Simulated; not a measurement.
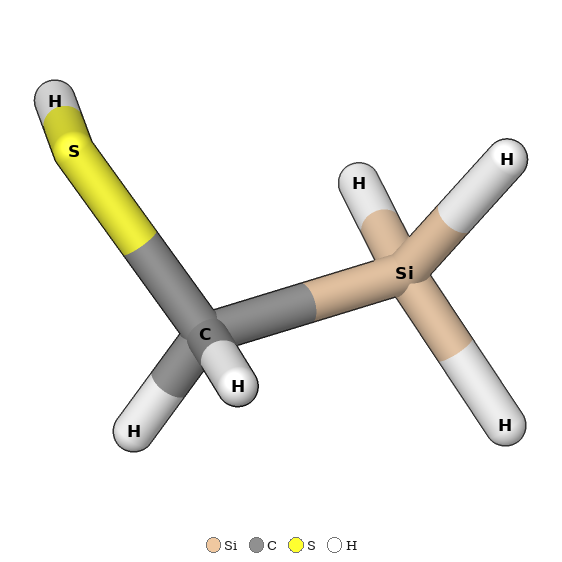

The geometry was computed by an optimisation with PBE-D4/def2-SVP. No frequency run is at hand to confirm it as a minimum. Properties computed with RKS PBE-D4/def2-SVP.

**Give the dipole moment at this level.**

1.04 D.

**What is the dispersion correction?**

−17.0 kJ/mol.

Time and hardware: the run behind this (9 atoms in its input) took 23 s of wall time on 2 threads of Arm Neoverse V1. The host was shared, and the program was a development build.
